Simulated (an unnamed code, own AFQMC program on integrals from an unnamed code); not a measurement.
# The bromine atom (doublet): AFQMC on the coupled-cluster ladder, def2-TZVPP, part 2 of 2

unnamed code, Gaussian basis, and an in-house AFQMC program on its integrals; all values are calculated; def2-TZVPP, frozen cores. Earlier steps stand in the parts before.

### Step 11. Phaseless AFQMC, CISD trial on UHF

It reads the integrals that the CCSD(T) run on this determinant wrote.

Launch:

```console
$ afqmc ham --method phaseless --trial cisd --walkers 4000 --populations 20 --least-time 60 --time-step 0.005 --steps-per-block 50 --equilibration-blocks 28 --max-blocks 4000 --target-error 0.0001 --factor-cut 1e-05 --start spin_pure --seed 7954 --release-times 0.24,0.5,1,1.5 --release-step 0.02 --release-every 3 --taylor-order 6
```

Output:

```text
orbitals 34  electrons 4 3  factors 255 of 322
reference energy -2572.39810114 Eh
CCSD correlation -0.15368502 Eh in 8 cycles, weight of the determinant in the CISD state 0.9348
energy of the start -2572.551653 Eh
 block  time / (1/Eh)  mean weight  energy / Eh
     1     0.250  1.0002  -2572.551346
     2     0.500  1.0002  -2572.552721
     3     0.750  0.9999  -2572.554152
     4     1.000  0.9998  -2572.554892
     5     1.250  1.0001  -2572.555542
     6     1.500  1.0001  -2572.556241
     7     1.750  0.9999  -2572.556239
     8     2.000  1.0000  -2572.556478
     9     2.250  0.9998  -2572.556831
    10     2.500  0.9998  -2572.556613
    11     2.750  0.9999  -2572.556928
    12     3.000  0.9999  -2572.556829
    13     3.250  1.0002  -2572.557016
    14     3.500  1.0000  -2572.557026
    15     3.750  1.0003  -2572.556900
    16     4.000  0.9999  -2572.556972
    17     4.250  0.9998  -2572.557077
    18     4.500  1.0000  -2572.556791
    19     4.750  0.9998  -2572.557139
    20     5.000  0.9999  -2572.557228
    21     5.250  0.9999  -2572.557151
    22     5.500  1.0003  -2572.557124
    23     5.750  1.0002  -2572.557242
    24     6.000  0.9998  -2572.557223
    25     6.250  1.0002  -2572.556960
    26     6.500  0.9999  -2572.556686
    27     6.750  0.9999  -2572.557230
    28     7.000  1.0002  -2572.556786
    29     7.250  0.9999  -2572.556863
    30     7.500  0.9999  -2572.556811
    31     7.750  1.0004  -2572.556813
    32     8.000  1.0001  -2572.557037
    33     8.250  1.0000  -2572.556932
    34     8.500  0.9999  -2572.557150
    35     8.750  1.0001  -2572.556925
    36     9.000  1.0001  -2572.556591
    37     9.250  1.0000  -2572.556641
    38     9.500  0.9999  -2572.556426
    39     9.750  1.0000  -2572.556537
    40    10.000  0.9998  -2572.556775
    41    10.250  1.0000  -2572.556742
    42    10.500  1.0001  -2572.556837
    43    10.750  1.0002  -2572.556862
    44    11.000  1.0002  -2572.556809
    45    11.250  1.0001  -2572.556616
    46    11.500  1.0000  -2572.556882
    47    11.750  1.0000  -2572.556708
    48    12.000  1.0000  -2572.556761
    49    12.250  1.0000  -2572.556730
    50    12.500  0.9999  -2572.556838
    51    12.750  0.9999  -2572.556585
    52    13.000  1.0003  -2572.556469
    53    13.250  1.0000  -2572.556491
    54    13.500  0.9999  -2572.556715
    55    13.750  1.0002  -2572.556732
    56    14.000  1.0000  -2572.556561
    57    14.250  0.9998  -2572.556583
    58    14.500  1.0001  -2572.556581
    59    14.750  1.0003  -2572.556794
    60    15.000  1.0000  -2572.556814
    61    15.250  1.0001  -2572.556824
    62    15.500  0.9997  -2572.556759
    63    15.750  0.9999  -2572.556878
    64    16.000  0.9996  -2572.556996
    65    16.250  1.0000  -2572.556947
    66    16.500  1.0001  -2572.556915
    67    16.750  0.9995  -2572.556848
    68    17.000  0.9999  -2572.556900
    69    17.250  0.9997  -2572.556687
    70    17.500  1.0000  -2572.556330
    71    17.750  0.9999  -2572.552996
    72    18.000  1.0002  -2572.556521
    73    18.250  0.9999  -2572.556671
    74    18.500  0.9999  -2572.556584
    75    18.750  1.0000  -2572.556609
    76    19.000  1.0001  -2572.556522
    77    19.250  1.0000  -2572.556452
    78    19.500  1.0000  -2572.556607
error from the spread of 20 populations
released: time / (1/Eh)  energy / Eh  error  mean overlap
  0.24  -2572.556872  0.000061  0.9993
  0.50  -2572.556954  0.000060  0.9976
  1.00  -2572.556950  0.000038  0.9967
  1.50  -2572.557069  0.000048  0.9912
energy -2572.556653 +/- 0.000096 Eh
```

Energy -70002.8327 ± 0.0026 eV. Caveats: constraint bias not in the error.

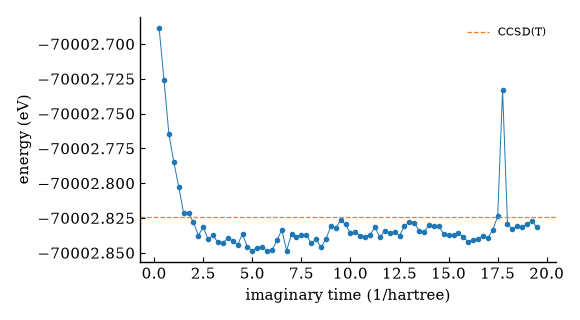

Block energies along the walk.

### Step 12. Phaseless AFQMC, single-determinant trial on UHF

It reads the integrals that the CCSD(T) run on this determinant wrote.

Launch:

```console
$ afqmc ham --method phaseless --trial hf --walkers 4000 --populations 20 --least-time 40 --time-step 0.005 --steps-per-block 20 --equilibration-blocks 112 --max-blocks 4000 --target-error 0.00048 --factor-cut 1e-05 --start spin_pure --seed 8736 --taylor-order 6
```

Output:

```text
orbitals 34  electrons 4 3  factors 255 of 322
reference energy -2572.39810114 Eh
CCSD correlation -0.15368502 Eh in 8 cycles, weight of the determinant in the CISD state 0.9348
energy of the start -2572.398221 Eh
 block  time / (1/Eh)  mean weight  energy / Eh
     1     0.100  1.0007  -2572.434464
     2     0.200  1.0011  -2572.460674
     3     0.300  1.0012  -2572.481274
     4     0.400  1.0011  -2572.496314
     5     0.500  1.0011  -2572.508565
     6     0.600  1.0008  -2572.517588
     7     0.700  1.0007  -2572.525736
     8     0.800  1.0002  -2572.530282
     9     0.900  1.0004  -2572.533329
    10     1.000  1.0004  -2572.537357
    11     1.100  1.0002  -2572.541871
    16     1.600  1.0001  -2572.551555
    21     2.100  1.0002  -2572.554015
    26     2.600  0.9999  -2572.557007
    31     3.100  0.9999  -2572.558623
    36     3.600  0.9996  -2572.557134
    41     4.100  0.9999  -2572.558771
    46     4.600  0.9997  -2572.558387
    51     5.100  1.0001  -2572.555663
    56     5.600  0.9996  -2572.557403
    61     6.100  1.0002  -2572.557176
    66     6.600  1.0003  -2572.557409
    71     7.100  0.9998  -2572.555940
    76     7.600  1.0000  -2572.554202
    81     8.100  0.9999  -2572.554388
    86     8.600  0.9999  -2572.555823
    91     9.100  1.0001  -2572.553845
    96     9.600  0.9999  -2572.555785
   101    10.100  0.9999  -2572.555003
   106    10.600  0.9997  -2572.554745
   111    11.100  1.0001  -2572.556710
   116    11.600  1.0000  -2572.557198
   121    12.100  1.0000  -2572.554589
   126    12.600  1.0000  -2572.558955
   131    13.100  0.9999  -2572.557897
   136    13.600  1.0000  -2572.556131
   141    14.100  1.0000  -2572.553042
   146    14.600  0.9994  -2572.558967
   151    15.100  0.9997  -2572.554735
   156    15.600  1.0001  -2572.555587
   161    16.100  1.0001  -2572.555220
   166    16.600  0.9998  -2572.555441
   171    17.100  1.0004  -2572.554050
   176    17.600  1.0000  -2572.552851
   181    18.100  0.9996  -2572.555024
   186    18.600  0.9995  -2572.550155
   191    19.100  0.9998  -2572.552506
   196    19.600  1.0006  -2572.551388
   201    20.100  0.9997  -2572.552885
error from the spread of 20 populations
energy -2572.554831 +/- 0.000459 Eh
```

Hardware: 1 × NVIDIA H100 80GB HBM3 with 2 threads of AMD EPYC 7R13 (Zen 3), shared host.

Energy -70002.7831 ± 0.0125 eV. Caveats: constraint bias not in the error.

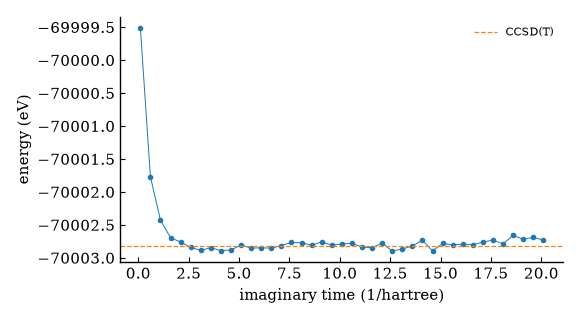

Block energies along the walk.

### Step 13. Free-projection AFQMC, CISD trial on UHF

It reads the integrals that the CCSD(T) run on this determinant wrote.

Launch:

```console
$ afqmc ham --method free --trial cisd --walkers 4000 --time-step 0.03 --max-blocks 4000 --target-error 0.00019 --factor-cut 1e-05 --seed 1073 --times 0,0.3,0.6,1.2,1.8,2.4,3.6,4.8,6 --taylor-order 8
```

Output:

```text
orbitals 34  electrons 4 3  factors 255 of 322
reference energy -2572.39810114 Eh
CCSD correlation -0.15368502 Eh in 8 cycles, weight of the determinant in the CISD state 0.9348
repeat  energy at the last time / Eh  error
    10  -2572.557018  0.000106
    20  -2572.557025  0.000070
    30  -2572.557007  0.000060
time / (1/Eh)  energy / Eh  error  mean overlap
  0.00  -2572.551781  0.000011  1.0697
  0.30  -2572.555157  0.000018  1.0709
  0.60  -2572.556238  0.000018  1.0711
  1.20  -2572.556847  0.000029  1.0703
  1.80  -2572.557010  0.000030  1.0700
  2.40  -2572.557038  0.000038  1.0699
  3.60  -2572.557070  0.000033  1.0695
  4.80  -2572.557166  0.000038  1.0664
  6.00  -2572.557006  0.000058  1.0700
energy -2572.557006 +/- 0.000058 Eh
```

Hardware: 1 × NVIDIA H100 80GB HBM3 with 2 threads of AMD EPYC 7R13 (Zen 3), shared host.

Energy -70002.8423 ± 0.0016 eV. Caveats: remainder of the start not in the error.

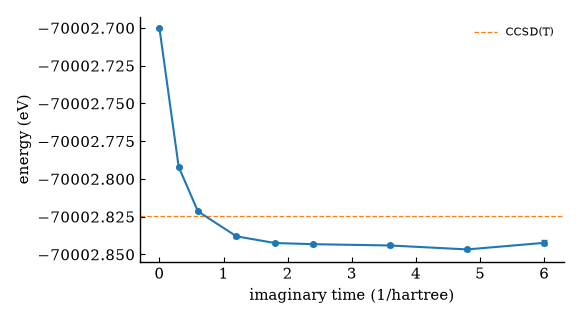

Energy against projection time, with error bars.

### Step 14. AFQMC on the ladder

On the UHF determinant, counted from CCSDTQ (a yardstick, not exact):

```tsv
level	energy (eV)	from CCSDTQ (meV)	statistical error (meV)
HF	-69998.5183	+4324.5	
MP2	-70002.1666	+676.2	
CCSD	-70002.7003	+142.5	
CCSD(T)	-70002.8246	+18.2	
CCSDT(Q)	-70002.8426	+0.2	
CCSDTQ	-70002.8428	0.0	
Phaseless AFQMC, CISD trial, step 0.005, 4000 walkers	-70002.8327	+10.1	2.6
Phaseless AFQMC, single-determinant trial, step 0.005, 4000 walkers	-70002.7831	+59.7	12.5
Free-projection AFQMC, CISD trial, step 0.03, 4000 walkers	-70002.8423	+0.5	1.6
```

The functionals' totals stand on their own zeros and serve differences with other points: PBE -70034.509 eV; r2SCAN -70044.628 eV; PBE0 -70036.990 eV; B3LYP -70045.944 eV; wB97M-V -70041.233 eV; B2PLYP -70033.798 eV.

### Step 15. Summary of results

The summary covers parts 1 to 2.

| quantity | value |
| --- | --- |
| CCSD(T) on UHF from CCSDTQ | +18.2 meV |
| Phaseless AFQMC, CISD trial on UHF from CCSDTQ | +10.1 ± 2.6 meV |
| Phaseless AFQMC, single-determinant trial on UHF from CCSDTQ | +59.7 ± 12.5 meV |
| Free-projection AFQMC, CISD trial on UHF from CCSDTQ | +0.5 ± 1.6 meV |

On UHF the phaseless walk with the CISD trial lies +10.1 meV from CCSDTQ, 4 times its error bar. A single-determinant trial moves the result by +49.6 meV. Free projection has no constraint; at the last time it gives +0.5 ± 1.6 meV, and from a start that isn't spin pure other spins can mix in. Error bars are statistical and leave out the constraint, the time step and what remains of the start.
